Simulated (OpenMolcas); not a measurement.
## CF₃ (charge +1): single-point calculation (part 1 of 2)

The run: single-point calculation of CF₃, charge +1. Method and program: HF/def2-SVPD, RHF (OpenMolcas 26.06).

The geometry is that of the parent species in another charge or spin state. The geometry comes from this level: PBE0-D4/def2-TZVP.

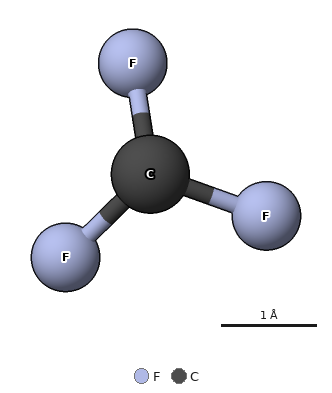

Figure 1. The structure as given in the input (ball-and-stick view, seen on its broad side).

### Input file
```
>>> EXPORT MOLCAS_PRINT=2
&GATEWAY
BasLib = $CurrDir
Coord = mol.xyz
Basis = def2-SVPD
Group = NoSym
&SEWARD
&SCF
Charge = 1
Thresholds = 1e-10 1e-07 1e-07 1e-05
PrOrbitals = 1 2
```

### File mol.xyz
```
4

F     -1.227500     0.024900     0.265400
C     -0.039500    -0.059500    -0.286700
F      0.658900    -1.044900     0.227300
F      0.608100     1.079500    -0.205900
```

Run as:
```bash
export MOLCAS_MEM=1860
pymolcas calc.inp > calc.log
```

### Output
```
--- Start Module: gateway ---

                                              &GATEWAY

                       available to each process: 1.9 GB of memory, 1 thread

 Basis Set     1 Label: F.DEF2-SVPD
 Basis set is read from library:.
 basistype.tbl is not found

 Basis Set     2 Label: C.DEF2-SVPD
 Basis set is read from library:.
 basistype.tbl is not found

 Basis Set     3 Label: F.DEF2-SVPD
 Basis set is read from library:.
 basistype.tbl is not found

++    Symmetry information:
      ---------------------

                    Character Table for C1

                             E
                    a        1  x, y, xy, Rz, z, xz, Ry, yz, Rx, I
--

++    Basis set information:
      ----------------------

      Basis set label: F.DEF2-SVPD.........

      Electronic valence basis set:
      ------------------
      Associated Effective Charge   9.000000 au
      Associated Actual Charge      9.000000 au
      Nuclear Model: Point charge

      Shell  nPrim  nBasis  Cartesian Spherical Contaminant
         s       8       4        X
         p       5       3        X
         d       2       2                 X

      Basis set label: C.DEF2-SVPD.........

      Electronic valence basis set:
      ------------------
      Associated Effective Charge   6.000000 au
      Associated Actual Charge      6.000000 au
      Nuclear Model: Point charge

      Shell  nPrim  nBasis  Cartesian Spherical Contaminant
         s       8       4        X
         p       4       2        X
         d       2       2                 X

      Basis set label: F.DEF2-SVPD.........

      Electronic valence basis set:
      ------------------
      Associated Effective Charge   9.000000 au
      Associated Actual Charge      9.000000 au
      Nuclear Model: Point charge

      Shell  nPrim  nBasis  Cartesian Spherical Contaminant
         s       8       4        X
         p       5       3        X
         d       2       2                 X
--

++    Molecular structure info:
      -------------------------

                    ************************************************
                    **** Cartesian Coordinates / bohr, angstrom ****
                    ************************************************

     Center  Label                x              y              z                     x              y              z
        1      F1              -2.319639       0.047054       0.501533             -1.227500       0.024900       0.265400
        2      C2              -0.074644      -0.112439      -0.541784             -0.039500      -0.059500      -0.286700
        3      F3               1.245141      -1.974575       0.429535              0.658900      -1.044900       0.227300
        4      F4               1.149142       2.039959      -0.389095              0.608100       1.079500      -0.205900

                    ***************************************
                    *    InterNuclear Distances / bohr    *
                    ***************************************

               1 F1            2 C2            3 F3            4 F4
    1 F1       0.000000
    2 C2       2.480716        0.000000
    3 F3       4.098758        2.480493        0.000000
    4 F4       4.098455        2.480682        4.098275        0.000000

                    *******************************************
                    *    InterNuclear Distances / angstrom    *
                    *******************************************

               1 F1            2 C2            3 F3            4 F4
    1 F1       0.000000
    2 C2       1.312738        0.000000
    3 F3       2.168969        1.312620        0.000000
    4 F4       2.168809        1.312721        2.168713        0.000000

                    **************************************
                    *    Valence Bond Angles / degree    *
                    **************************************
                          Atom centers                 Phi
                      1 F1       2 C2       3 F3       111.41
                      1 F1       2 C2       4 F4       111.39
                      3 F3       2 C2       4 F4       111.39
--

            Nuclear Potential Energy            124.59602650 au

--- Stop Module: gateway /rc=_RC_ALL_IS_WELL_ ---

--- Start Module: seward ---

                                              &SEWARD

                       available to each process: 1.9 GB of memory, 1 thread

               SEWARD will generate:
                  Multipole Moment integrals up to order  2
                  Kinetic Energy integrals
                  Nuclear Attraction integrals (point charge)
                  One-Electron Hamiltonian integrals
                  Velocity integrals
                  Orbital angular momentum around (  0.0076   0.0114   0.0550 )
                  Velocity quadrupole around (  0.0076   0.0114   0.0550 )
                  Two-Electron Repulsion integrals

                   Integrals are discarded if absolute value <: 1.00E-14
                   Integral cutoff threshold is set to       <: 1.00E-16

            Nuclear Potential Energy            124.59602650 au

      Basis set specifications :
      Symmetry species         a
      Basis functions           89

--- Stop Module: seward /rc=_RC_ALL_IS_WELL_ ---
--- Module seward spent 2 seconds ---

--- Start Module: scf ---

                                                &SCF

                       available to each process: 1.9 GB of memory, 1 thread

++    Input section:
      --------------

      Header of the integral files:

      Cartesian coordinates in angstrom:
      -----------------------------------------------------
      No.  Label        X            Y            Z
      -----------------------------------------------------
       1   F1        -1.22750000   0.02490000   0.26540000
       2   C2        -0.03950000  -0.05950000  -0.28670000
       3   F3         0.65890000  -1.04490000   0.22730000
       4   F4         0.60810000   1.07950000  -0.20590000
      -----------------------------------------------------
      Nuclear repulsion energy =  124.59602650
--

++    Orbital specifications:
      -----------------------

      Symmetry species               1
                                     a
      Frozen orbitals                0
      Aufbau                        16
      Start temperature = 0.500
      End temperature   = 0.010
      Temperature Factor= 0.460
      Deleted orbitals               0
      Total number of orbitals      89
      Number of basis functions     89
--

      Molecular charge                           1.000

++    Optimization specifications:
      ----------------------------

      SCF Algorithm: Conventional
      Minimized density differences are used
      Number of density matrices in core                 5
      Maximum number of NDDO SCF iterations            400
      Maximum number of HF SCF iterations              400
      Threshold for SCF energy change             1.00E-10
      Threshold for density matrix                1.00E-07
      Threshold for Fock matrix                   1.00E-07
      Threshold for linear dependence             1.00E-09
      Threshold at which DIIS is turned on        1.50E-01
      Maximum depth in the DIIS procedure                5
      Maximum depth in the BFGS Hessian update          30
      Threshold at which QNR/C2DIIS is turned on  7.50E-02
      Threshold for Norm(delta) (QNR/C2DIIS)      1.00E-05
      All orbitals punched on: SCFORB
--

      Input vectors read from INPORB
      Orbital file label: *Guess orbitals

++ Convergence information
                                   SCF        iterations: Energy and convergence statistics

Iter     Tot. SCF        One-elec.       Two-elec.     Energy      Max Dij or  Max Fij      DNorm      TNorm      AccCon     Time
         Energy          Energy          Energy        Change      Delta Norm                                                in Sec.
   1  -330.456605338  -698.077424671   243.024792829   0.00E+00    8.93E-02*   8.52E-01*    7.87E+00   1.48E+02   None         0.
   2  -332.338744508  -692.388669899   235.453898888  -1.88E+00*   4.45E-01*   2.13E-01*    2.64E+01   1.44E+02   EDIIS        0.
   3  -334.704948317  -704.432909006   245.131934186  -2.37E+00*   2.43E-01*   2.05E-01*    4.93E+00   1.48E+02   EDIIS        0.
   4  -335.276436174  -704.944800202   245.072337525  -5.71E-01*   3.53E-01*   1.69E-01*    1.83E+00   1.48E+02   EDIIS        0.
   5  -335.356386506  -701.765056572   241.812643563  -8.00E-02*   7.42E-02*   9.78E-02*    1.01E+00   1.47E+02   EDIIS        0.
   6  -335.445346205  -704.009824498   243.968451790  -8.90E-02*   5.46E-02*   2.79E-02*    1.82E-01   1.48E+02   EDIIS        0.
   7  -335.448185009  -703.140176534   243.095965022  -2.84E-03*   1.64E-02*   1.67E-02*    5.59E-02   1.48E+02   EDIIS        0.

       Fermi aufbau procedure completed!
      nOcc=   16

   8  -335.451022240  -703.606352407   243.559303664  -2.84E-03*   2.28E-03*   2.90E-03*    8.75E-03   1.48E+02   c2DIIS       0.
   9  -335.451210448  -703.520241382   243.473004431  -1.88E-04*   1.41E-03*   5.97E-04*    1.97E-03   1.48E+02   QNRc2DIIS    0.
  10  -335.451217413  -703.522856411   243.475612494  -6.97E-06*   1.21E-03*   2.64E-04*    3.42E-04   1.48E+02   QNRc2DIIS    0.
  11  -335.451219266  -703.522672484   243.475426715  -1.85E-06*   6.02E-05*   6.57E-05*    1.30E-04   1.48E+02   QNRc2DIIS    0.
  12  -335.451219290  -703.523505192   243.476259399  -2.35E-08*   6.73E-05*   2.45E-05*    4.84E-05   1.48E+02   QNRc2DIIS    0.
  13  -335.451219296  -703.523692334   243.476446535  -6.24E-09*   9.85E-06    2.44E-06*    7.48E-06   1.48E+02   QNRc2DIIS    0.
  14  -335.451219296  -703.523680252   243.476434452  -1.31E-10*   7.04E-07    2.61E-07*    4.62E-02   1.48E+02   QNRc2DIIS    0.
  15  -335.451219296  -703.523690114   243.476444315  -3.75E-12    2.49E-07    6.70E-08     3.02E-04   1.48E+02   QNRc2DIIS    0.

       Convergence after  15 Iterations
--

 *****************************************************************************************************************************
 *                                             SCF/KS-DFT Program, Final results                                             *
 *                                                       Final Results                                                       *
 *****************************************************************************************************************************

::    Total SCF energy                               -335.4512192959
      One-electron energy                            -703.5236901138
      Two-electron energy                             243.4764443147
      Nuclear repulsion energy                        124.5960265032
      Kinetic energy (interpolated)                   334.1408128821
      Virial theorem                                    1.0039217191
      Total spin, S(S+1)                                0.0000000000
      Total spin, S                                     0.0000000000
      Max non-diagonal density matrix element           0.0000001729
      Max non-diagonal Fock matrix element              0.0000000237
```

Time and hardware: the OpenMolcas run behind this (4 atoms in its input) needed 6.9 s (wall time) on one thread of Arm Neoverse V1. The host was shared with other jobs.
